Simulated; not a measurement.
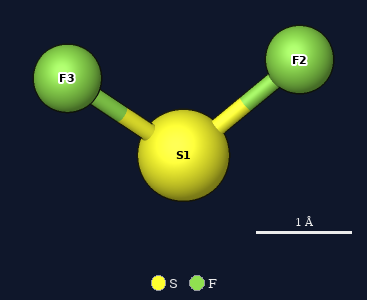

**Figure 1.** The input geometry (ball-and-stick view, seen at a tilt; atoms are numbered from 1 in the order of the input).

Run report: SF2, single-point calculation

The run: single-point calculation of SF2. Method and program: PBE0/def2-TZVPP, RKS, dispersion D4.

The geometry was optimised with r2SCAN/def2-SVP.

The input
```yaml
basis:
  gaussian:
    orbitals: def2-TZVPP
crystal:
  periodic: [false, false, false]
  atoms:
    - {symbol: S, position_ang: [-0.157428, -0.410669, -0.223201]}
    - {symbol: F, position_ang: [-1.175902, 0.842864, -0.057790]}
    - {symbol: F, position_ang: [0.400930, -0.498795, 1.298792]}
total_charge: 0
hamiltonian:
  xc: pbe0
  dispersion: d4
```

Run on 1 thread of Arm Neoverse V2, 24 GiB of memory available, shared host.

Launched with:
```bash
dft run run.yaml --threads 1 --pin off --max-ram 3480MiB --events-out events.jsonl --progress --plain --runs-dir runs
```

What the program printed
```
Functional definition: PBE0
  name "PBE0"
  parameter a = 0.25
  parameter kappa = 0.804
  parameter beta = 0.06672455060314922
  exchange = (1 - a)*pbe_x(kappa = kappa, mu = beta*pi^2/3) + a*exact_x
  correlation = pbe_c(beta = beta)
627 factors; their error is unknown
mean field evaluation 1: about -16259.7909 eV, gradient 3.5e1 eV
mean field evaluation 2: about -16256.0943 eV, gradient 6.1e1 eV
mean field evaluation 4: about -16261.4838 eV, gradient 7.4e-1 eV
mean field evaluation 8: about -16261.5193 eV, gradient 1.4e-1 eV
mean field -16261.51930042 eV, -597.5998118369 hartree, gradient 6.8e-5 eV, S^2 0.000000; 0 other end points of the search recorded, 0 dependent functions left out
reference -16261.51931519 eV, -597.5998123794 hartree; 17, 17 occupied and 87, 87 virtual orbitals, 627 factors
Total energy: -16261.54631100 eV, -597.6008044573 hartree
```

Key numbers

| quantity | value |
| --- | --- |
| outcome | converged |
| total energy | −597.600804 hartree |
| SCF energy | −597.599812 hartree |
| dispersion energy | −0.000992 hartree |
| basis functions | 104 |
| SCF solution under orbital rotations | stable |
| wall time | 0.98 s |
| peak memory | 0.14 GiB |
